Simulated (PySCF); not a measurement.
# Si₃H₇F: core binding energies at several levels of theory

How much do the core binding energies of Si₃H₇F (`F[SiH2][SiH2][SiH3]`) depend on the level of theory, and what does each level cost?

Programs: PySCF 2.14.0, with density-fitted response routines of our own. Each step states its level of theory. These are calculated values for one molecule in the gas phase, unless marked as measured. Atoms are numbered from 0 throughout.

## Step 1: Starting geometry

11 atoms, charge 0, multiplicity 1; geometry from: GFN2-xTB. The atoms were then displaced at random by about 0.01 Å, so the start is not that level's minimum.

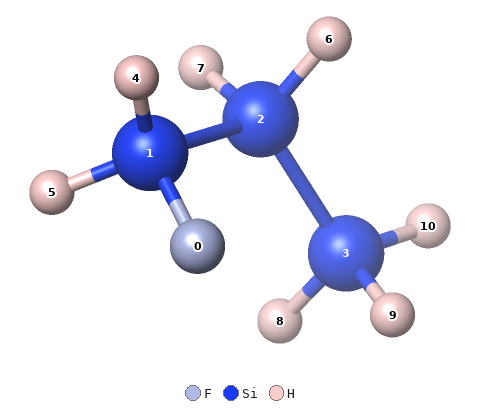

As it starts; fluorine light blue, silicon blue, hydrogen pink, atoms numbered.

## Step 2: Relaxing the molecule at PBE0-D3(BJ)/def2-SVP

Job settings and geometry (Å):

```
{"job": {"xc": "PBE0", "basis": "def2-SVP", "d3": "d3bj", "grid": 1, "shake": 0.01, "kind": "geom"}, "charge": 0, "multiplicity": 1}
F      1.729010    -1.518230    -0.963060
Si     1.920980    -0.436510     0.235160
Si     0.010010     0.881840     0.262760
Si    -1.913210    -0.145390    -0.372010
H      3.201390     0.174270    -0.126690
H      2.136100    -1.304060     1.384030
H      0.282710     2.081070    -0.552760
H     -0.076450     1.446290     1.626510
H     -2.397700    -1.104740     0.662250
H     -1.791610    -0.889370    -1.612340
H     -3.063110     0.789010    -0.559520
```

Started as:

```
$ OMP_NUM_THREADS=1 python probes_run.py task.json out
```

One launch serves the whole session: the jobs run in the order shown.

Standard output:

```text
step   0  E = -971.74421444  max force = 0.022812
step   1  E = -971.75317873  max force = 0.003087
step   2  E = -971.75360105  max force = 0.002174
step   3  E = -971.75372534  max force = 0.001014
step   4  E = -971.75379929  max force = 0.000531
step   5  E = -971.75385781  max force = 0.000914
step   6  E = -971.75392669  max force = 0.001387
step   7  E = -971.75398993  max force = 0.001221
step   8  E = -971.75404154  max force = 0.000517
step   9  E = -971.75407458  max force = 0.000404
step  10  E = -971.75409012  max force = 0.000553
step  11  E = -971.75409386  max force = 0.000340
optimisation converged
```

Wall time 44 s (1 thread of Arm Neoverse V1, shared host); peak memory 0.42 GiB.

Along the way:

| step | energy from step 0 (eV) | largest force component (eV/Å) |
| --- | --- | --- |
| 0 | 0.0000 | 1.1730 |
| 1 | -0.2439 | 0.1587 |
| 2 | -0.2554 | 0.1118 |
| 3 | -0.2588 | 0.0521 |
| 4 | -0.2608 | 0.0273 |
| 5 | -0.2624 | 0.0470 |
| 6 | -0.2643 | 0.0713 |
| 7 | -0.2660 | 0.0628 |
| 8 | -0.2674 | 0.0266 |
| 9 | -0.2683 | 0.0208 |
| 10 | -0.2687 | 0.0284 |
| 11 | -0.2688 | 0.0175 |

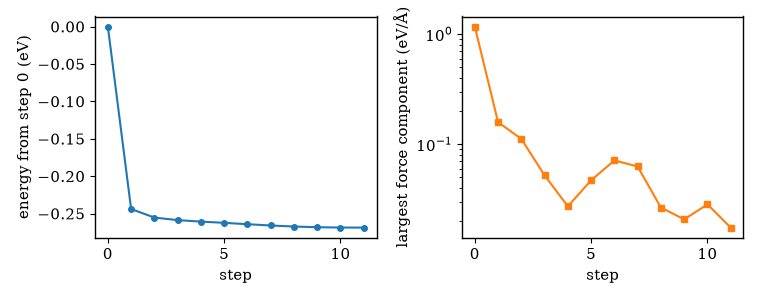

Energy and force, step by step.

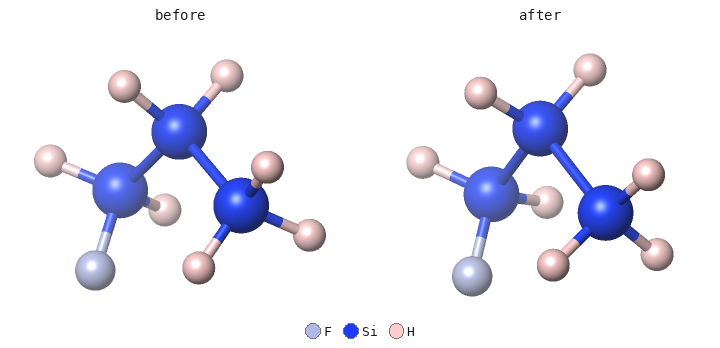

Before and after, at one scale.

Close pairs (by a distance rule), those that changed most:

```csv
bond,before (Å),after (Å),change (Å)
Si2–Si3,2.271,2.346,+0.075
Si3–H9,1.451,1.493,+0.042
Si1–H5,1.456,1.493,+0.037
Si1–H4,1.464,1.492,+0.028
Si1–Si2,2.322,2.344,+0.023
Si2–H6,1.476,1.497,+0.021
Si2–H7,1.478,1.498,+0.019
F0–Si1,1.626,1.635,+0.009
```

The next job starts from the end point, and lists it.

```csv
at the end point,value
point group (found at 0.08 Å tolerance),C1
"rotational constants (GHz, main isotopes)","4.700, 1.745, 1.366"
dipole moment (D),1.35
```

## Step 3: Core holes by ΔSCF: SCAN, X2C

Job settings and geometry (Å):

```
{"job": {"kind": "xps"}, "charge": 0, "multiplicity": 1}
F      1.569622    -1.598063    -0.870062
Si     1.842723    -0.465726     0.276744
Si     0.039114     1.029462     0.192454
Si    -1.852246    -0.230247    -0.389900
H      3.166920     0.160977    -0.005852
H      1.892830    -1.159240     1.597875
H      0.284699     2.110168    -0.813470
H     -0.138400     1.661318     1.538780
H     -1.951796    -1.410501     0.521873
H     -1.714800    -0.709323    -1.797711
H     -3.098983     0.585468    -0.266357
```

With the program's defaults for keys left out, this is: delta-SCF UKS SCAN, pcX-2 on the ionised atom, pcseg-1 elsewhere, spin-free X2C.

Standard output:

```text
ground state, core basis on atom 0 (F), 134 functions
  cycle   1  E = -974.22959454  |g| = 6.26e-01
  cycle   2  E = -974.02337356  |g| = 1.34e+00
  cycle   3  E = -974.28737353  |g| = 5.03e-02
  cycle   4  E = -974.28790514  |g| = 2.35e-02
  cycle   5  E = -974.28806118  |g| = 6.90e-03
  cycle   6  E = -974.28807349  |g| = 1.28e-03
  cycle   7  E = -974.28807420  |g| = 2.91e-04
  E(ground) = -974.38084482 Eh
hole in F 1s of atom 0
  cycle   1  E = -947.94731199  |g| = 2.58e+00
  cycle   2  E = -947.90204487  |g| = 2.11e+00
  cycle   3  E = -948.81653092  |g| = 2.79e-01
  cycle   4  E = -948.83689600  |g| = 1.03e-01
  cycle   5  E = -948.84583866  |g| = 2.55e-02
  cycle   6  E = -948.84641165  |g| = 4.50e-03
  cycle   7  E = -948.84642173  |g| = 1.69e-03
  cycle   8  E = -948.84642417  |g| = 4.68e-04
  E(ion) = -948.94601588 Eh   <S^2> = 0.7566   hole on atom = 1.000   binding energy = 692.117 eV
ground state, core basis on atom 1 (Si), 145 functions
  cycle   1  E = -974.34250798  |g| = 3.05e-01
  cycle   2  E = -974.33918528  |g| = 1.81e-01
  cycle   3  E = -974.33944681  |g| = 1.72e-01
  cycle   4  E = -974.34414740  |g| = 1.18e-02
  cycle   5  E = -974.34416724  |g| = 1.63e-03
  cycle   6  E = -974.34416729  |g| = 3.13e-04
  E(ground) = -974.39079199 Eh
hole in Si 1s of atom 1
  cycle   1  E = -905.37722446  |g| = 4.35e+00
  cycle   2  E = -903.94130497  |g| = 2.48e+00
  cycle   3  E = -901.62940074  |g| = 2.01e+00
  cycle   4  E = -906.33132529  |g| = 4.79e-01
  cycle   5  E = -906.34493336  |g| = 5.16e-01
  cycle   6  E = -906.42936493  |g| = 1.16e-01
  cycle   7  E = -906.43754488  |g| = 1.95e-02
  cycle   8  E = -906.43774777  |g| = 6.36e-03
  cycle   9  E = -906.43777179  |g| = 1.92e-03
  cycle  10  E = -906.43777524  |g| = 5.54e-04
  cycle  11  E = -906.43777618  |g| = 1.46e-04
  E(ion) = -906.49317021 Eh   <S^2> = 0.7524   hole on atom = 1.000   binding energy = 1847.588 eV
hole in Si 2p of atom 1
  cycle   1  E = -970.03827305  |g| = 1.23e+00
  cycle   2  E = -969.25092826  |g| = 1.41e+00
  cycle   3  E = -970.22912969  |g| = 3.87e-01
  cycle   4  E = -970.35835081  |g| = 8.95e-02
  cycle   5  E = -970.36124569  |g| = 6.85e-02
  cycle   6  E = -970.36295278  |g| = 2.22e-02
  cycle   7  E = -970.36312774  |g| = 6.28e-03
  cycle   8  E = -970.36315248  |g| = 1.27e-03
  cycle   9  E = -970.36315317  |g| = 3.48e-04
  E(ion) = -970.42189498 Eh   <S^2> = 0.7516   hole on atom = 1.002   binding energy = 107.999 eV
  2p3/2 = 107.731 eV   2p1/2 = 108.358 eV
ground state, core basis on atom 2 (Si), 145 functions
  cycle   1  E = -974.33444661  |g| = 2.86e-01
  cycle   2  E = -974.33448307  |g| = 3.76e-02
  cycle   3  E = -974.33426196  |g| = 4.94e-02
  cycle   4  E = -974.33468569  |g| = 1.03e-02
  cycle   5  E = -974.33469965  |g| = 1.61e-03
  cycle   6  E = -974.33470360  |g| = 1.08e-04
  E(ground) = -974.38140117 Eh
hole in Si 1s of atom 2
  cycle   1  E = -905.40675890  |g| = 4.35e+00
  cycle   2  E = -905.49458496  |g| = 2.13e+00
  cycle   3  E = -906.09352257  |g| = 7.52e-01
  cycle   4  E = -906.42711250  |g| = 3.33e-01
  cycle   5  E = -906.47397236  |g| = 1.67e-01
  cycle   6  E = -906.48358509  |g| = 2.94e-02
  cycle   7  E = -906.48394088  |g| = 5.20e-03
  cycle   8  E = -906.48395413  |g| = 2.89e-03
  cycle   9  E = -906.48395931  |g| = 3.43e-04
  E(ion) = -906.53840222 Eh   <S^2> = 0.7526   hole on atom = 1.000   binding energy = 1846.102 eV
hole in Si 2p of atom 2
  cycle   1  E = -970.06376096  |g| = 1.24e+00
  cycle   2  E = -969.88631134  |g| = 1.12e+00
  cycle   3  E = -970.36166456  |g| = 2.50e-01
  cycle   4  E = -970.39709153  |g| = 1.35e-01
  cycle   5  E = -970.40205055  |g| = 6.08e-02
  cycle   6  E = -970.40374706  |g| = 3.55e-03
  cycle   7  E = -970.40375118  |g| = 2.08e-03
  cycle   8  E = -970.40375533  |g| = 3.26e-04
  E(ion) = -970.46176632 Eh   <S^2> = 0.7522   hole on atom = 1.002   binding energy = 106.659 eV
  2p3/2 = 106.457 eV   2p1/2 = 107.080 eV
ground state, core basis on atom 3 (Si), 145 functions
  cycle   1  E = -974.33470746  |g| = 2.86e-01
  cycle   2  E = -974.33479790  |g| = 3.06e-02
  cycle   3  E = -974.33480685  |g| = 1.98e-02
  cycle   4  E = -974.33489069  |g| = 4.39e-03
  cycle   5  E = -974.33490060  |g| = 9.26e-04
  cycle   6  E = -974.33490181  |g| = 1.50e-04
  E(ground) = -974.38190685 Eh
hole in Si 1s of atom 3
  cycle   1  E = -905.40552469  |g| = 4.35e+00
  cycle   2  E = -905.53664378  |g| = 2.10e+00
  cycle   3  E = -906.14470422  |g| = 6.77e-01
  cycle   4  E = -906.43341662  |g| = 2.39e-01
  cycle   5  E = -906.47353143  |g| = 7.45e-02
  cycle   6  E = -906.47468346  |g| = 5.22e-02
  cycle   7  E = -906.47552379  |g| = 7.57e-03
  cycle   8  E = -906.47555702  |g| = 2.51e-03
  cycle   9  E = -906.47556017  |g| = 5.36e-04
  cycle  10  E = -906.47555933  |g| = 1.82e-04
  E(ion) = -906.53031093 Eh   <S^2> = 0.7525   hole on atom = 1.000   binding energy = 1846.336 eV
hole in Si 2p of atom 3
  cycle   1  E = -970.06404081  |g| = 1.23e+00
  cycle   2  E = -969.93257419  |g| = 1.07e+00
  cycle   3  E = -970.36216272  |g| = 2.03e-01
  cycle   4  E = -970.39295313  |g| = 7.49e-02
  cycle   5  E = -970.39621014  |g| = 4.27e-02
  cycle   6  E = -970.39680503  |g| = 7.74e-03
  cycle   7  E = -970.39682416  |g| = 1.90e-03
  cycle   8  E = -970.39682596  |g| = 3.98e-04
  E(ion) = -970.45560729 Eh   <S^2> = 0.7524   hole on atom = 1.002   binding energy = 106.840 eV
  2p3/2 = 106.637 eV   2p1/2 = 107.260 eV
```

It took 28 s on 1 thread of Arm Neoverse V1, shared host; peak memory 0.51 GiB.

Binding energies by hole, beside the orbital energy of the ground state; the difference holds orbital relaxation and, for a density functional, its self-interaction error:

```
       hole  stands for                   environment  ΔSCF (eV; 2p as the shell's mean)  −ε (eV)   ⟨S²⟩
  F1s on F0          F0         fluorine bonded to Si                             692.12    666.3  0.757
Si1s on Si1         Si1  silicon bonded to F, Si, 2 H                            1847.59   1794.5  0.752
Si2p on Si1         Si1  silicon bonded to F, Si, 2 H                             107.94     97.2  0.752
Si1s on Si2         Si2   silicon bonded to 2 Si, 2 H                            1846.10   1793.4  0.753
Si2p on Si2         Si2   silicon bonded to 2 Si, 2 H                             106.66     96.3  0.752
Si1s on Si3         Si3     silicon bonded to Si, 3 H                            1846.34   1793.5  0.753
Si2p on Si3         Si3     silicon bonded to Si, 3 H                             106.84     96.3  0.752
```

With the spin-orbit splitting: Si1 2p3/2 107.73, 2p1/2 108.36 eV; Si2 2p3/2 106.46, 2p1/2 107.08 eV; Si3 2p3/2 106.64, 2p1/2 107.26 eV. The table gives each 2p level as the mean over the whole 2p shell (two parts 2p3/2, one part 2p1/2), which differs a little from the single hole in the log.

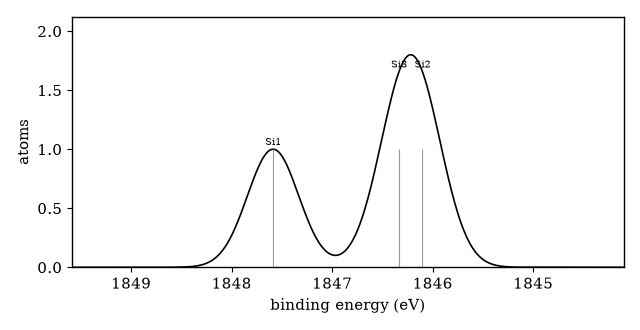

The Si1s photoelectron lines, weighted by the number of atoms. Lines are broadened to a width of 0.60 eV (Gaussian).

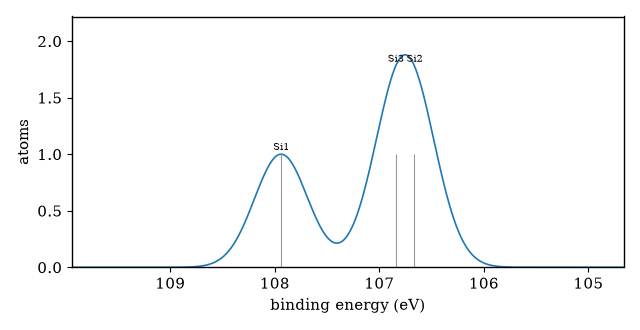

The Si2p photoelectron lines, weighted by the number of atoms. Lines are broadened to a width of 0.60 eV (Gaussian).

## Step 4: Core holes by ΔSCF: B3LYP, X2C

Same as in step 3 but for these lines:

```diff
@@ -1,2 +1,2 @@
-{"job": {"kind": "xps"}, "charge": 0, "multiplicity": 1}
+{"job": {"kind": "xps", "xc": "B3LYP"}, "charge": 0, "multiplicity": 1}
 F      1.569622    -1.598063    -0.870062
```

Level: delta-SCF UKS B3LYP, pcX-2 on the ionised atom, pcseg-1 elsewhere, spin-free X2C.

Standard output:

```text
ground state, core basis on atom 0 (F), 134 functions
  cycle   1  E = -974.33681279  |g| = 5.97e-01
  cycle   2  E = -974.20599717  |g| = 1.12e+00
  cycle   3  E = -974.39378293  |g| = 3.38e-02
  cycle   4  E = -974.39403624  |g| = 1.64e-02
  cycle   5  E = -974.39412438  |g| = 2.26e-03
  cycle   6  E = -974.39412558  |g| = 4.68e-04
  E(ground) = -974.39449246 Eh
hole in F 1s of atom 0
  cycle   1  E = -948.06373772  |g| = 2.60e+00
  cycle   2  E = -948.12445996  |g| = 2.08e+00
  cycle   3  E = -948.95638202  |g| = 2.29e-01
  cycle   4  E = -948.96873384  |g| = 4.44e-02
  cycle   5  E = -948.97026635  |g| = 9.94e-03
  cycle   6  E = -948.97034839  |g| = 1.37e-03
  cycle   7  E = -948.97034909  |g| = 3.84e-04
  E(ion) = -948.97152496 Eh   <S^2> = 0.7545   hole on atom = 1.000   binding energy = 691.794 eV
ground state, core basis on atom 1 (Si), 145 functions
  cycle   1  E = -974.41460405  |g| = 1.76e-01
  cycle   2  E = -974.41387339  |g| = 1.02e-01
  cycle   3  E = -974.41451606  |g| = 7.48e-02
  cycle   4  E = -974.41539929  |g| = 8.58e-03
  cycle   5  E = -974.41540845  |g| = 8.01e-04
  cycle   6  E = -974.41540831  |g| = 7.09e-05
  E(ground) = -974.41495178 Eh
hole in Si 1s of atom 1
  cycle   1  E = -905.48814797  |g| = 4.39e+00
  cycle   2  E = -905.28819334  |g| = 2.21e+00
  cycle   3  E = -906.07827302  |g| = 8.34e-01
  cycle   4  E = -906.52513424  |g| = 2.89e-01
  cycle   5  E = -906.55664003  |g| = 1.77e-01
  cycle   6  E = -906.56732749  |g| = 2.04e-02
  cycle   7  E = -906.56753185  |g| = 5.46e-03
  cycle   8  E = -906.56755496  |g| = 6.97e-04
  cycle   9  E = -906.56755493  |g| = 2.37e-04
  E(ion) = -906.56715017 Eh   <S^2> = 0.7518   hole on atom = 1.000   binding energy = 1846.233 eV
hole in Si 2p of atom 1
  cycle   1  E = -970.11889773  |g| = 1.22e+00
  cycle   2  E = -969.92312425  |g| = 1.13e+00
  cycle   3  E = -970.39977822  |g| = 2.71e-01
  cycle   4  E = -970.44309476  |g| = 1.16e-01
  cycle   5  E = -970.44649120  |g| = 5.65e-02
  cycle   6  E = -970.44792117  |g| = 5.30e-03
  cycle   7  E = -970.44793971  |g| = 1.26e-03
  cycle   8  E = -970.44794087  |g| = 3.96e-04
  E(ion) = -970.44754282 Eh   <S^2> = 0.7518   hole on atom = 1.002   binding energy = 107.959 eV
  2p3/2 = 107.695 eV   2p1/2 = 108.317 eV
ground state, core basis on atom 2 (Si), 145 functions
  cycle   1  E = -974.40568828  |g| = 1.62e-01
  cycle   2  E = -974.40573524  |g| = 3.44e-02
  cycle   3  E = -974.40570200  |g| = 3.31e-02
  cycle   4  E = -974.40587874  |g| = 8.05e-03
  cycle   5  E = -974.40588796  |g| = 7.93e-04
  cycle   6  E = -974.40588837  |g| = 4.96e-05
  E(ground) = -974.40516050 Eh
hole in Si 1s of atom 2
  cycle   1  E = -905.51633501  |g| = 4.39e+00
  cycle   2  E = -905.80368604  |g| = 2.04e+00
  cycle   3  E = -906.39731324  |g| = 6.04e-01
  cycle   4  E = -906.58228659  |g| = 2.45e-01
  cycle   5  E = -906.61160154  |g| = 9.86e-02
  cycle   6  E = -906.61489601  |g| = 1.11e-02
  cycle   7  E = -906.61495087  |g| = 1.59e-03
  cycle   8  E = -906.61495378  |g| = 4.11e-04
  E(ion) = -906.61423959 Eh   <S^2> = 0.7519   hole on atom = 1.000   binding energy = 1844.685 eV
hole in Si 2p of atom 2
  cycle   1  E = -970.14320164  |g| = 1.23e+00
  cycle   2  E = -970.10575338  |g| = 1.03e+00
  cycle   3  E = -970.47246687  |g| = 1.62e-01
  cycle   4  E = -970.48647691  |g| = 9.20e-02
  cycle   5  E = -970.48913596  |g| = 3.64e-02
  cycle   6  E = -970.48972558  |g| = 1.37e-03
  cycle   7  E = -970.48972752  |g| = 7.60e-04
  cycle   8  E = -970.48972784  |g| = 1.77e-04
  E(ion) = -970.48901748 Eh   <S^2> = 0.7530   hole on atom = 1.002   binding energy = 106.564 eV
  2p3/2 = 106.352 eV   2p1/2 = 106.970 eV
ground state, core basis on atom 3 (Si), 145 functions
  cycle   1  E = -974.40668564  |g| = 1.63e-01
  cycle   2  E = -974.40677711  |g| = 3.10e-02
  cycle   3  E = -974.40681925  |g| = 1.65e-02
  cycle   4  E = -974.40685859  |g| = 2.33e-03
  cycle   5  E = -974.40686323  |g| = 5.45e-04
  cycle   6  E = -974.40686335  |g| = 7.85e-05
  E(ground) = -974.40622142 Eh
hole in Si 1s of atom 3
  cycle   1  E = -905.51707729  |g| = 4.39e+00
  cycle   2  E = -905.86675081  |g| = 1.99e+00
  cycle   3  E = -906.43773790  |g| = 5.35e-01
  cycle   4  E = -906.58400798  |g| = 1.80e-01
  cycle   5  E = -906.60575977  |g| = 3.77e-02
  cycle   6  E = -906.60614371  |g| = 2.00e-02
  cycle   7  E = -906.60627189  |g| = 2.17e-03
  cycle   8  E = -906.60627491  |g| = 3.42e-04
  E(ion) = -906.60557959 Eh   <S^2> = 0.7519   hole on atom = 1.000   binding energy = 1844.949 eV
hole in Si 2p of atom 3
  cycle   1  E = -970.14467983  |g| = 1.22e+00
  cycle   2  E = -970.15053183  |g| = 9.77e-01
  cycle   3  E = -970.47044512  |g| = 1.27e-01
  cycle   4  E = -970.48153337  |g| = 5.06e-02
  cycle   5  E = -970.48305663  |g| = 2.18e-02
  cycle   6  E = -970.48321287  |g| = 2.73e-03
  cycle   7  E = -970.48321774  |g| = 6.54e-04
  cycle   8  E = -970.48321910  |g| = 2.25e-04
  E(ion) = -970.48250862 Eh   <S^2> = 0.7529   hole on atom = 1.002   binding energy = 106.770 eV
  2p3/2 = 106.556 eV   2p1/2 = 107.174 eV
```

It took 38 s on 1 thread of Arm Neoverse V1, shared host; peak memory 0.59 GiB.

Binding energies by hole, beside the orbital energy of the ground state; the difference holds orbital relaxation and, for a density functional, its self-interaction error:

| hole | stands for | environment | ΔSCF (eV; 2p as the shell's mean) | −ε (eV) | ⟨S²⟩ |
| --- | --- | --- | --- | --- | --- |
| F1s on F0 | F0 | fluorine bonded to Si | 691.79 | 671.8 | 0.754 |
| Si1s on Si1 | Si1 | silicon bonded to F, Si, 2 H | 1846.23 | 1804.0 | 0.752 |
| Si2p on Si1 | Si1 | silicon bonded to F, Si, 2 H | 107.90 | 99.8 | 0.752 |
| Si1s on Si2 | Si2 | silicon bonded to 2 Si, 2 H | 1844.68 | 1802.9 | 0.752 |
| Si2p on Si2 | Si2 | silicon bonded to 2 Si, 2 H | 106.56 | 98.9 | 0.753 |
| Si1s on Si3 | Si3 | silicon bonded to Si, 3 H | 1844.95 | 1803.0 | 0.752 |
| Si2p on Si3 | Si3 | silicon bonded to Si, 3 H | 106.76 | 98.9 | 0.753 |

With the spin-orbit splitting: Si1 2p3/2 107.70, 2p1/2 108.32 eV; Si2 2p3/2 106.35, 2p1/2 106.97 eV; Si3 2p3/2 106.56, 2p1/2 107.17 eV. The table gives each 2p level as the mean over the whole 2p shell (two parts 2p3/2, one part 2p1/2), which differs a little from the single hole in the log.

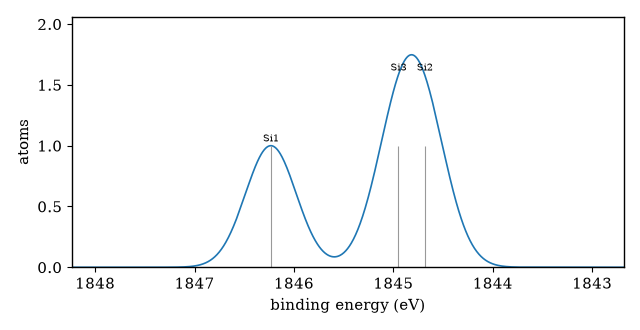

The Si1s photoelectron lines, weighted by the number of atoms. Lines are broadened to a width of 0.60 eV (Gaussian).

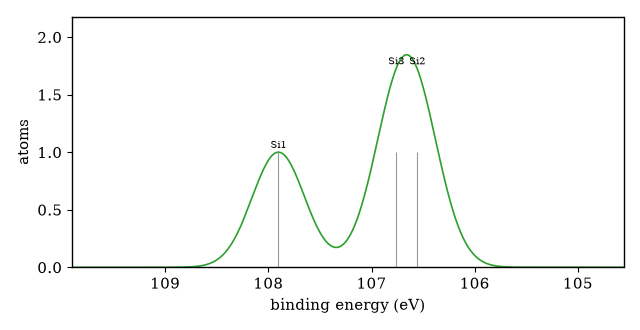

The Si2p photoelectron lines, weighted by the number of atoms. Lines are broadened to a width of 0.60 eV (Gaussian).

[end of part 1 of 4]
